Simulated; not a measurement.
**C2H5AlN2 (SMILES C#[C][Al]([NH2])[NH2]): density, localisation and related maps**

| atom | x (Å) | y (Å) | z (Å) |
| --- | --- | --- | --- |
| C | -2.3681 | 1.2211 | 0.8733 |
| C | -1.3459 | 0.6936 | 0.4978 |
| Al | 0.2657 | -0.1380 | -0.0942 |
| N | 0.2476 | -1.8611 | -0.4670 |
| N | 1.7224 | 0.8429 | -0.2499 |
| H | -3.2691 | 1.6860 | 1.2042 |
| H | 1.0274 | -2.4108 | -0.7859 |
| H | -0.5748 | -2.4352 | -0.3837 |
| H | 1.7500 | 1.8271 | -0.0413 |
| H | 2.6277 | 0.5234 | -0.5503 |

Geometry: PBE0-D4/def2-TZVP.

The calculation used RKS PBE0-D4/def2-TZVPP.

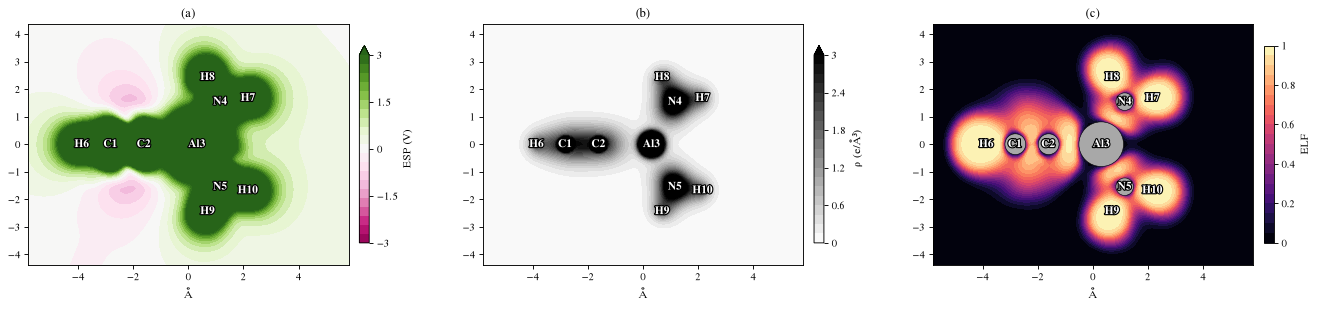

Figure 1. (a) electrostatic potential; (b) total electron density; (c) electron localisation function on the molecular plane. Grey discs cover the atomic cores in the ELF map.

**Read the bonding off the picture.**

Atoms in the plane: C, Al, N and H.
C–C (1.21 Å): ρ is about 2.9 e/Å³ halfway; the ELF peaks at about 0.85 between the atoms: a short, multiple covalent bond.
Al–N (1.76 Å): ρ at the midpoint is about 0.87 e/Å³; the ELF peaks at about 0.90 in the valence shell of N, 0.7 Å from its nucleus, and is about 0.60 at the midpoint.
C–Al (1.91 Å): ρ at the midpoint is about 0.73 e/Å³; the ELF peaks at about 0.95 between the atoms: a polar covalent bond.
N–H (1.01 Å): the density is about 2.9 e/Å³ at the midpoint; the ELF climbs to about 1 towards the hydrogen, as it does in any bond to H (a covalent bond by its length).
C–H (1.07 Å): the density is about 2.1 e/Å³ at the midpoint; the ELF climbs to about 1 towards the hydrogen (a covalent bond by its length).
In this plane, outside the dense part of the molecule, the potential is most negative (−1.1 V) near C2.

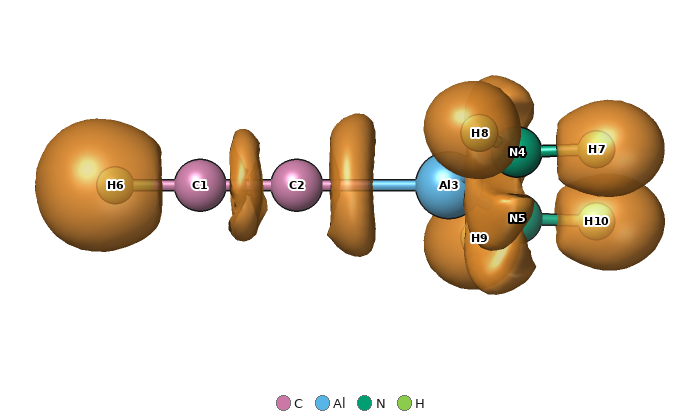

Figure 2. Isosurface of the electron localisation function at 0.85 (orange), seen from one side. Core shells and regions of very low density are left out.

**Identify the bonds, lone pairs and shells in this picture.**

At this value the surface marks out one region between bonded C–C atoms (shared pairs), five regions around hydrogen nuclei, one lobe of the valence shell of C pointing towards Al (polar bonds) and two lobes of the valence shell of N pointing towards Al.

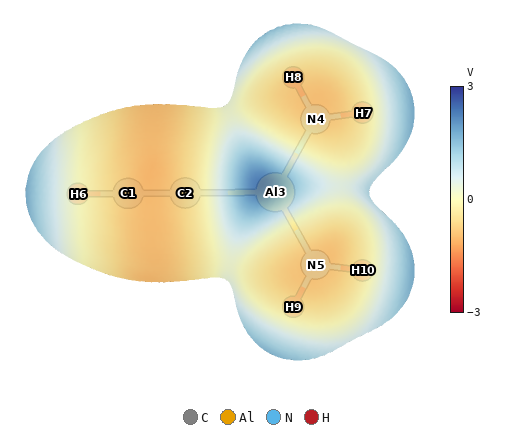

Figure 3. The electrostatic potential painted on the density surface at 0.002 e/bohr³, seen across its widest extent; the colour scale runs from red (negative) to blue (positive).

**Where is the surface potential most negative and most positive?**

The most negative region (about −1.0 V) lies over C1 and C2, the most positive (about +2.2 V) over Al3.

Timing: a run of the PBE0-D4/def2-TZVPP single point behind this (10 atoms in its input) needed 4.3 s (wall time) on 2 threads of Arm Neoverse V1. Launch command: `dft run in.yaml --threads 2 --pin off --events-out ev --progress --plain --max-ram 4352MiB`. The host was shared with other jobs. The program was a development build.
